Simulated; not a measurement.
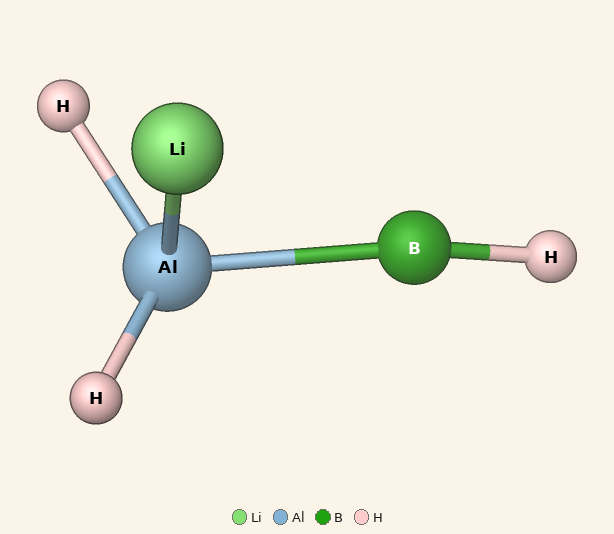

The structure as it stands in the input.

Input:

```yaml
crystal:
  periodic: [false, false, false]
  atoms:
    - {symbol: Li, position_ang: [-0.220869, -0.685976, -1.745990]}
    - {symbol: Al, position_ang: [0.130185, 0.769505, -0.225900]}
    - {symbol: B, position_ang: [-0.055264, -0.629083, 1.130946]}
    - {symbol: H, position_ang: [-0.100056, -1.166841, 2.146480]}
    - {symbol: H, position_ang: [-1.130922, 1.239437, -0.932421]}
    - {symbol: H, position_ang: [1.394796, 0.772745, -1.069197]}
basis:
  gaussian: {orbitals: def2-SVP}
hamiltonian: {xc: pbe, dispersion: d4}
relax: {f_tol: 0.03, max_steps: 250}
```

Command:

```sh
dft run in.yaml --threads 2 --pin off --events-out ev --progress --plain --max-ram 4352MiB
```

Output (its end):

```
mean field -7515.41639894 eV, -276.1864585289 hartree, gradient 6.8e-6 eV, S^2 0.000000; 1 other end points of the search recorded, 0 dependent functions left out
the calculation of the forces begins
reference -7515.41644579 eV, -276.1864602504 hartree; 12, 12 occupied and 44, 44 virtual orbitals, 657 factors
Total energy: -7515.50851609 eV, -276.1898437718 hartree
Atom 0 at    -0.204125    -0.676735    -1.463650 Å, force     0.001692     0.003553     0.014700 eV/Å
Atom 1 at     0.214133     1.160293    -0.006308 Å, force     0.004257     0.020025    -0.002367 eV/Å
Atom 2 at    -0.059461    -0.606919     0.972168 Å, force    -0.005168    -0.013019    -0.018877 eV/Å
Atom 3 at    -0.127620    -1.271450     1.993243 Å, force     0.001278     0.002028     0.002163 eV/Å
Atom 4 at    -1.117634     1.071931    -1.030186 Å, force     0.024898    -0.011379     0.000993 eV/Å
Atom 5 at     1.312577     0.622666    -1.161349 Å, force    -0.026957    -0.001208     0.003388 eV/Å
Dipole moment:    -0.115087    -0.455020    -0.572317 e Å
```

Time and hardware: the run behind this (6 atoms in its input) needed 7.5 s on 2 threads of Intel Xeon Platinum 8175M. The host was shared, so the time is rough. The program was a development build.
